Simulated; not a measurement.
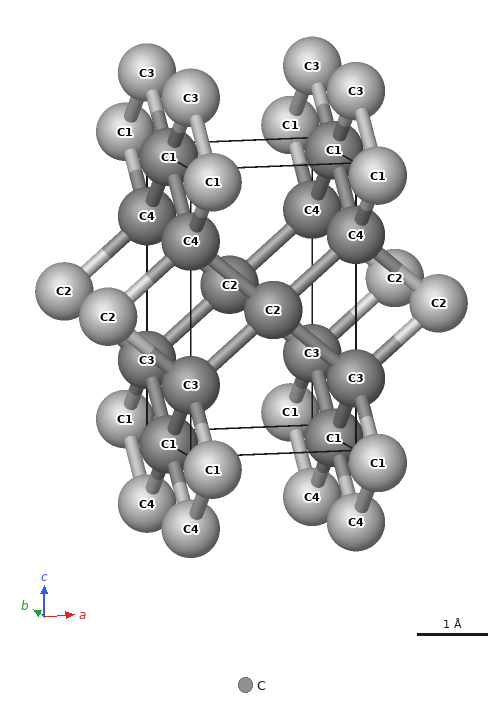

**Figure 1.** The input geometry (ball-and-stick view of the cell of the calculation, seen slightly off an axis; neighbours outside the cell are drawn fainter; atoms are numbered from 1 in the order of the input). Near neighbours in the crystal (not all of them lie inside the picture): C has 4 C at 1.60 Å.

## Single-point calculation of C

The run: single-point calculation of C (P4₂/mmc, 4 atoms in the cell). Method and program: DFT, PBE, plane waves, PAW, no spin polarisation.

The structure was made by a generator, so it may or may not be a known phase. Figures and captions count atoms from 1; the log counts them from 0 in places.

### Log
```
Engine: dft, x86_64-unknown-linux-gnu
Pseudopotentials: kind: paw
Pseudopotential: C, paw, valence charge 4, recommended cutoff 420 eV (normal), C.paw
Functional definition: PBE
  parameter kappa = 0.804
  parameter beta = 0.06672455060314922
  exchange = pbe_x(kappa = kappa, mu = beta*pi^2/3)
  correlation = pbe_c(beta = beta)
Crystal: 4 atoms, lattice volume = 24.857 Å³
Basis set: ecut = 420 eV, 477 PW (Γ), exchange–correlation on 36×36×60 points (8 copies of the dense FFT grid, shifted against one another)
Bands: 12, of which v1, the nominal top of the filled ones, is band 8 counted from 1 (7 counted from 0)
Symmetry: 16 space group operations
Space group: P42/mmc (ITA 131), of the structure as read, at distance tolerance 2.9e-5 Å
k-points: 385 of 3888
Non-local potential: C, projectors of the file, l = 0: 2, l = 1: 2, l = 2: 1
PAW form: soft (Blöchl's): semilocal exchange-correlation on the pseudo side does not see the compensation charge
PAW one-centre angular grid: C, 110 points (default); XC on 64 Gauss nodes
Initial density: superposition of atomic densities (neutral atoms: chi_scale 0, normalization atom), corrected by the library's trained network
Initial wavefunctions: pseudopotential atomic-orbital guess
Functional: x = pbe(κ = 0.804, μ = 0.2195149727645171), c = pbe(β = 0.06672455060314922)
SCF iter   1: F=—  HF=-995.453557 eV  |F-HF|=—  |Δ(HF+E_count)|=         —  Δρ=1.30e-2  dr2=3.42e-2  ethr=1.77e-3  ⟨swp⟩=4.6  Hψ=24340  notcnv=0
SCF iter   2: F=—  HF=-995.444548 eV  |F-HF|=—  |Δ(HF+E_count)|=   9.01e-3  Δρ=2.30e-3  dr2=6.61e-4  ethr=2.14e-4  ⟨swp⟩=2.6  Hψ=10608  notcnv=0  defer=37
SCF iter   3: F=—  HF=-995.444636 eV  |F-HF|=—  |Δ(HF+E_count)|=   8.79e-5  Δρ=2.62e-4  dr2=1.03e-5  ethr=4.13e-6  ⟨swp⟩=2.4  Hψ=7505  notcnv=0  defer=37
SCF iter   4: F=—  HF=-995.444625 eV  |F-HF|=—  |Δ(HF+E_count)|=   1.15e-5  Δρ=4.54e-5  dr2=3.13e-7  ethr=6.45e-8  ⟨swp⟩=2.2  Hψ=7449  notcnv=0  defer=37
iter 5 did not close the SCF: its close was put off for the readings that it lacked (scf_convergence_deferred on its scf_iter line)
SCF iter   5: F=-995.444625 eV  HF=-995.444625 eV  |F-HF|=2.70e-9  |Δ(HF+E_count)|=   8.23e-8  Δρ=5.93e-6  dr2=3.01e-9  ethr=1.96e-9  ⟨swp⟩=2.3  Hψ=7657  notcnv=0  defer=37
SCF iter   6: F=-995.444625 eV  HF=-995.444625 eV  |F-HF|=1.07e-10  |Δ(HF+E_count)|=   3.55e-9  Δρ=1.09e-6  dr2=2.18e-10  ethr=1.88e-11  ⟨swp⟩=2.3  Hψ=15407  notcnv=0
SCF 1 converged in 6 iterations: F = -995.444625 eV  dr2 = 2.18e-10
  greatest PAW one-centre occupation: 0.685 electrons in one spin orbital (limit 2), on the C atom at site 3 (counted from 0), in its partial waves of l = 0
SCF converged after 6 iterations
Free energy (F): -995.444625 eV
Harris-Foulkes:  -995.444625 eV  (|F-HF|=1.07e-10)
Internal energy: -995.439826 eV  (E = F + TS)
E sigma→0 (E₀):  -995.442225 eV
Entropy (-TS):   -0.004798 eV (-1.200 meV/atom)
Fermi energy:    12.423690 eV
--- Per-component energies (eV) ---
  E_band       = 54.995250
  E_kinetic    = 353.608469
  E_local      = -253.768151  (includes V_loc(G=0)·N_el)
  E_nonlocal   = 107.588068
  E_hartree    = 54.253072
  E_xc         = -191.247289
  E_vxc        = -237.197586  (∫ρ·V_xc dr)
  E_paw        = -394.598751  (= ΣΔE_a)
  E_vpaw       = -23.741779  (= ΣTr[D̂ρ^β])
  E_aug_tail   = 0.000029  (compensation charges beyond the density's cutoff)
  E_ewald      = -671.275273
  E_smearing   = -0.004798  (= −TS)
  E_closure    = -0.000000  (closes the sum)
  Σ components = -995.444625   (vs F -995.444625, Δ=0.00e0)
--- Forces (eV/Å), atoms counted from 1 ---
  atom   1  C      0.00000000     0.00000000     0.00000000
  atom   2  C      0.00000000    -0.00000000    -0.00000000
  atom   3  C      0.00000000     0.00000000    -0.00000000
  atom   4  C     -0.00000000     0.00000000     0.00000000
  max |Σ_I F_I| component: 4.04e-30 eV/Å
--- Stress (GPa, compression-positive) ---
        0.025925       0.000000      -0.000000
        0.000000       0.025925       0.000000
       -0.000000       0.000000       0.039927
  P = ⅓ Tr σ = 0.0306 GPa (0.306 kbar)
--- Band table (eV; the first three rows and the last of 385) ---
  k-point 0: bands = ["-9.0437", "-2.7874", "-2.0354", "7.1212", "7.1212", "10.3320", "14.3300", "14.3300", "14.7772", "14.7772", "17.2350", "17.7934"]
  k-point 1: bands = ["-8.9967", "-3.5072", "-1.2412", "7.1615", "7.1615", "10.1252", "13.5438", "13.5438", "15.6177", "15.6177", "17.2592", "17.8218"]
  k-point 2: bands = ["-8.8557", "-4.4282", "-0.0988", "7.2791", "7.2791", "9.5342", "12.6458", "12.6458", "16.6733", "16.6733", "17.3288", "17.8911"]
  k-point 384: bands = ["-1.2173", "-1.2173", "0.6955", "0.6955", "4.0918", "4.0918", "8.7634", "8.7634", "11.8195", "11.8195", "19.7034", "19.7034"]
```

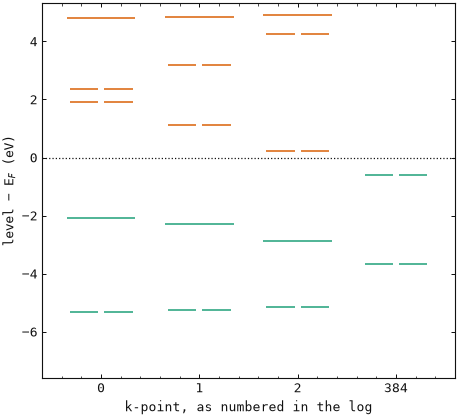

**Figure 2.** Kohn–Sham levels near the Fermi level (dotted) at the few k-points that the log prints; levels within 0.02 eV of each other stand side by side. The system is metallic on the full mesh.

This output came from the following input.

### Input file
```yaml
crystal:
  lattice:
    - [2.4446155597, 0.0, 0.0]
    - [0.0, 2.4446155597, 0.0]
    - [0.0, 0.0, 4.1593392096]
  atoms:
    - { symbol: C, position: [0.0, 0.5, 0.0] }
    - { symbol: C, position: [0.5, 0.0, 0.5] }
    - { symbol: C, position: [0.0, 0.0, 0.25] }
    - { symbol: C, position: [0.0, 0.0, 0.75] }
basis:
  ecutwfc: 420
kpoints:
  mp_grid: { grid: [18, 18, 12] }
hamiltonian:
  xc: pbe
scf:
  occupations: { method: gaussian, width: 0.1 }
  mixing: { preconditioner: ldos }
output:
  forces: true
  eigenvalues: true
  stress: true
```

Launched with:
```bash
dft run input.yaml --threads 1 --pin off --max-ram 2048MiB --backend cpu --events-out ev --progress --plain --runs-dir out
```

### Key numbers

- outcome: converged
- space group (tolerance 0.01 Å): P4₂/mmc (131)
- electrons treated: 16
- free energy: −995.4446 eV
- Fermi energy: 12.424 eV
- gap on the k-point mesh: none (metallic)
- pressure: 0.03 GPa
- largest force (length of the vector): under 0.001 eV/Å
- hardware: 1 thread of AMD EPYC (Zen 3), 192 GiB of memory available, shared host
- wall time: 7.1 s
- peak memory: 0.42 GiB

### Notes

Settings chosen away from the usual ones: scf.mixing.preconditioner set to ldos.
